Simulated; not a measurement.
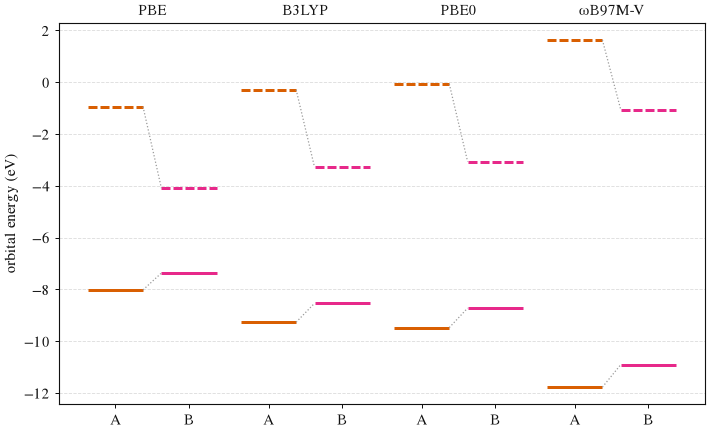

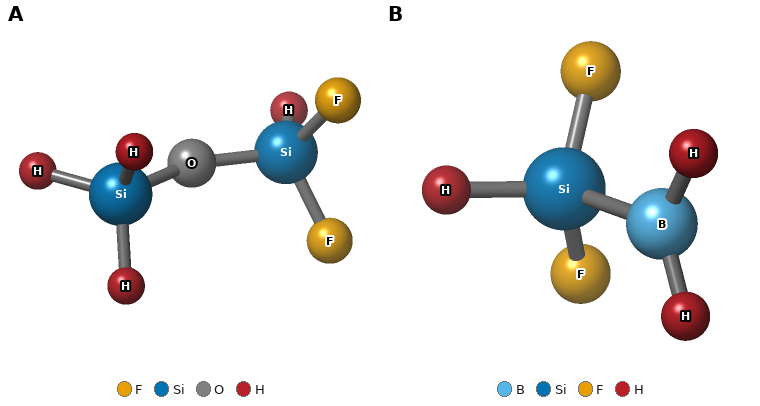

One change: A, Si₂H₄OF₂ (SMILES F[SiH](F)O[SiH3]), becomes B, BSiH₃F₂ (SMILES B[SiH](F)F). SiH₃O (bound through O) on Si is replaced by BH₂. HOMO (solid) and LUMO (dashed) computed in def2-TZVPP at PBE0-D4/def2-TZVP geometries, both minima by their frequencies, gas phase. Empty levels above zero depend strongly on the basis.

**What does the change do to HOMO and LUMO?**

PBE: the HOMO rises by 0.65 eV, the LUMO falls by 3.15 eV, and the separation goes from 7.07 to 3.28 eV. B3LYP: the HOMO rises by 0.73 eV, the LUMO falls by 2.99 eV, and the separation goes from 8.98 to 5.26 eV. PBE0: the HOMO rises by 0.75 eV, the LUMO falls by 3.00 eV, and the separation goes from 9.41 to 5.65 eV. ωB97M-V: the HOMO rises by 0.87 eV, the LUMO falls by 2.69 eV, and the separation goes from 13.41 to 9.84 eV.

**Do the functionals agree on the effect?**

They agree on the direction for both levels; the HOMO shift lies between 0.65 and 0.87 eV and the LUMO shift between −3.15 and −2.69 eV, while the separations themselves differ by up to 6.6 eV between functionals.

Caveats: one conformer of each flexible molecule.
